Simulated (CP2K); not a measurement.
# SiH2ClF (SMILES F[SiH2]Cl) at PM3

Aim: the vertical ionisation energy of SiH2ClF at PM3, from 2 runs. 

The results are computed with CP2K 2026.2.

3 further runs of the same task are left out: 1 that didn't finish, 2 set aside as unsound or not needed.

## 1. The structure to begin with

SiH2ClF has 5 atoms, charge 0, and is taken as a singlet. SMILES: `F[SiH2]Cl`. Geometry: relaxed at GFN2-xTB.

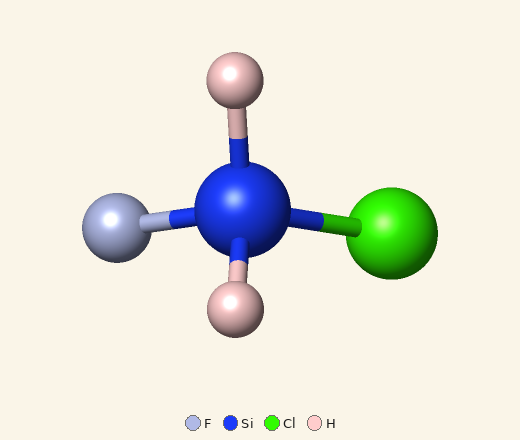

Viewed from a chosen angle; fluorine light blue, silicon blue, chlorine green, hydrogen pink.

## 2. Energy and gradient at PM3

File molecule.xyz:

```xyz
5

F     -0.461460     0.130900     1.478720
Si     0.101600    -0.073160    -0.011050
Cl    -1.076700     0.968160    -1.238580
H     -0.006840    -1.496990    -0.253570
H      1.443390     0.471100     0.024480
```

File cp2k_ase.py:

```python
import numpy as np
from ase.io import read
from ase.calculators.cp2k import CP2K

atoms = read("molecule.xyz")
atoms.set_cell([12.5, 12.5, 12.7])
atoms.center()
template = """
&FORCE_EVAL
   METHOD QUICKSTEP
   &DFT
      &QS
         METHOD PM3
         EPS_DEFAULT 1.0E-10
         &SE
            &COULOMB
               CUTOFF [angstrom] 50
               RC_RANGE [angstrom] 0
            &END COULOMB
            &EXCHANGE
               CUTOFF [angstrom] 50
               RC_RANGE [angstrom] 0
            &END EXCHANGE
         &END SE
      &END QS
      &POISSON
         PERIODIC NONE
         POISSON_SOLVER ANALYTIC
      &END POISSON
      &SCF
         SCF_GUESS ATOMIC
         EPS_SCF 1.0E-06
         MAX_SCF 100
         ADDED_MOS 4
         &DIAGONALIZATION
            ALGORITHM STANDARD
         &END DIAGONALIZATION
         &MIXING
            METHOD DIRECT_P_MIXING
            ALPHA 0.4
         &END MIXING
      &END SCF
      &PRINT
         &MOMENTS
            PERIODIC F
            REFERENCE COM
            MAX_MOMENT 1
         &END MOMENTS
         &MO ON
            ENERGIES T
            OCCUPATION_NUMBERS T
            NDIGITS 6
            &EACH
               QS_SCF 0
            &END EACH
            ADD_LAST NUMERIC
         &END MO
         &HIRSHFELD OFF
         &END HIRSHFELD
      &END PRINT
   &END DFT
   &SUBSYS
   &END SUBSYS
&END FORCE_EVAL
"""
cp2k = CP2K(command="cp2k.psmp -s", label="qs", inp=template, basis_set=None, basis_set_file=None, potential_file=None, pseudo_potential=None, xc=None, cutoff=None, max_scf=None, charge=None, uks=False,
            force_eval_method=None, print_level="LOW", poisson_solver=None, stress_tensor=False)
atoms.calc = cp2k
print("E / eV:", round(atoms.get_potential_energy(), 6))
forces = atoms.get_forces()
print(np.array2string(forces, precision=5, suppress_small=True))
print("largest force / (eV/A): %.4f" % np.linalg.norm(forces, axis=1).max())
```

Launch:

```
$ OMP_NUM_THREADS=1 python cp2k_ase.py
```

Log:

```text
E / eV: -863.089929
[[-0.22615  0.19141 -0.1683 ]
 [-0.13579 -0.11878  1.54016]
 [-0.49746  0.44047 -0.52118]
 [ 0.16081 -0.62219 -0.47725]
 [ 0.69858  0.1091  -0.37343]]
largest force / (eV/A): 1.5507
```

qs.out (excerpt; [...] marks lines left out):

```text
CP2K| version string:                                       CP2K version 2026.2
[...]
 GLOBAL| Method name                                                        CP2K
[...]
 GLOBAL| Run type                                                   ENERGY_FORCE
[...]
 *** WARNING in qs_kind_types.F:2264 :: Information provided in the input ***
 *** file regarding BASIS for KIND <F> will be ignored!                   ***
 *** WARNING in qs_kind_types.F:2264 :: Information provided in the input ***
 *** file regarding BASIS for KIND <Si> will be ignored!                  ***
 *** WARNING in qs_kind_types.F:2264 :: Information provided in the input ***
 *** file regarding BASIS for KIND <Cl> will be ignored!                  ***
 *** WARNING in qs_kind_types.F:2264 :: Information provided in the input ***
 *** file regarding BASIS for KIND <H> will be ignored!                   ***
[...]
  *** SCF run converged in    17 steps ***
[...]
 SE_DIPOLE| Moment [Debye]         -1.71173776       1.27458860      -0.10376908
 SE_DIPOLE| Derivative [a.u.]       0.00000000       0.00000000       0.00000000
 ENERGY| Total FORCE_EVAL ( QS ) energy [hartree]            -31.717972662234938
[...]
```

Run time: 1.2 s. Hardware: 1 thread of Arm Neoverse N1, shared host; peak memory 0.14 GiB.

## 3. The doublet cation, same level

molecule.xyz is that of step 2.

File run.py:

```python
import numpy as np
from ase.io import read
from ase.calculators.cp2k import CP2K

atoms = read("molecule.xyz")
atoms.set_cell([12.5, 12.5, 12.7])
atoms.center()
inp = """
&FORCE_EVAL
    METHOD QUICKSTEP
    &DFT
        CHARGE 1
        MULTIPLICITY 2
        SPIN_POLARIZED T
        &QS
            METHOD PM3
            EPS_DEFAULT 1.0E-10
            &SE
                &COULOMB
                    CUTOFF [angstrom] 50
                    RC_RANGE [angstrom] 0
                &END COULOMB
                &EXCHANGE
                    CUTOFF [angstrom] 50
                    RC_RANGE [angstrom] 0
                &END EXCHANGE
            &END SE
        &END QS
        &POISSON
            PERIODIC NONE
            POISSON_SOLVER ANALYTIC
        &END POISSON
        ! SCF settings
        &SCF
            SCF_GUESS ATOMIC
            EPS_SCF 1.0E-06
            MAX_SCF 80
            ADDED_MOS 8
            &DIAGONALIZATION
                ALGORITHM STANDARD
            &END DIAGONALIZATION
            &MIXING
                METHOD DIRECT_P_MIXING
                ALPHA 0.4
            &END MIXING
        &END SCF
        &PRINT
            &MOMENTS
                PERIODIC F
                REFERENCE COM
                MAX_MOMENT 1
            &END MOMENTS
            &MO ON
                ENERGIES T
                OCCUPATION_NUMBERS T
                NDIGITS 6
                &EACH
                    QS_SCF 0
                &END EACH
                ADD_LAST NUMERIC
            &END MO
            &HIRSHFELD OFF
            &END HIRSHFELD
        &END PRINT
    &END DFT
    &SUBSYS
    &END SUBSYS
&END FORCE_EVAL
"""
calculator = CP2K(command="cp2k.psmp -s", label="calc", inp=inp, basis_set=None, basis_set_file=None, potential_file=None, pseudo_potential=None, xc=None, cutoff=None, max_scf=None, charge=None, uks=False,
            force_eval_method=None, print_level="LOW", poisson_solver=None, stress_tensor=False)
atoms.calc = calculator
print("E / eV:", round(atoms.get_potential_energy(), 6))
forces = atoms.get_forces()
print(np.array2string(forces, precision=5, suppress_small=True))
print("largest force / (eV/A): %.4f" % np.linalg.norm(forces, axis=1).max())
```

Launch:

```
$ OMP_NUM_THREADS=1 python run.py
```

Log:

```text
E / eV: -852.94045
[[ 0.06754  0.10786 -1.11149]
 [-1.14962  0.48627  2.56123]
 [-0.05521  0.06541 -0.17735]
 [ 0.33615 -0.64573 -0.68112]
 [ 0.80114 -0.01381 -0.59127]]
largest force / (eV/A): 2.8492
```

calc.out (excerpt; [...] marks lines left out):

```text
CP2K| version string:                                       CP2K version 2026.2
[...]
 GLOBAL| Method name                                                        CP2K
[...]
 GLOBAL| Run type                                                   ENERGY_FORCE
[...]
 *** WARNING in qs_kind_types.F:2264 :: Information provided in the input ***
 *** file regarding BASIS for KIND <F> will be ignored!                   ***
 *** WARNING in qs_kind_types.F:2264 :: Information provided in the input ***
 *** file regarding BASIS for KIND <Si> will be ignored!                  ***
 *** WARNING in qs_kind_types.F:2264 :: Information provided in the input ***
 *** file regarding BASIS for KIND <Cl> will be ignored!                  ***
 *** WARNING in qs_kind_types.F:2264 :: Information provided in the input ***
 *** file regarding BASIS for KIND <H> will be ignored!                   ***
[...]
 *** WARNING in qs_environment.F:2191 :: More ADDED_MOs requested for beta ***
[... 2 lines left out ...]
 *** WARNING in qs_environment.F:2210 :: More added MOs requested than     ***
[... 2 lines left out ...]
 *** warning.                                                              ***
[...]
  *** SCF run converged in    21 steps ***
[...]
 SE_DIPOLE| Moment [Debye]         -1.92221714       1.10460348       2.20385341
 SE_DIPOLE| Derivative [a.u.]       0.00000000       0.00000000       0.00000000
 ENERGY| Total FORCE_EVAL ( QS ) energy [hartree]            -31.344986153971870
[...]
```

Wall time 1.2 s (1 thread of Arm Neoverse N1, shared host); peak memory 0.14 GiB.

## 4. What came out

At PM3:

```
                                          quantity            value
                     singlet SiH2ClF: total energy     -31.71797 Eh
                    singlet SiH2ClF: dipole moment           2.14 D
                      singlet SiH2ClF: HOMO energy        -10.29 eV
                      singlet SiH2ClF: LUMO energy         -0.25 eV
                    singlet SiH2ClF: HOMO–LUMO gap         10.04 eV
                singlet SiH2ClF: heat of formation  -118.7 kcal/mol
                      doublet cation: total energy     -31.34499 Eh
doublet cation: HOMO energy (highest over α and β)        -16.62 eV
 doublet cation: LUMO energy (lowest over α and β)        -10.02 eV
                 doublet cation: heat of formation   115.3 kcal/mol
vertical ionisation energy (to the doublet cation)        10.149 eV
```

What this shows: Removing an electron at fixed nuclei costs 10.15 eV (979 kJ/mol).
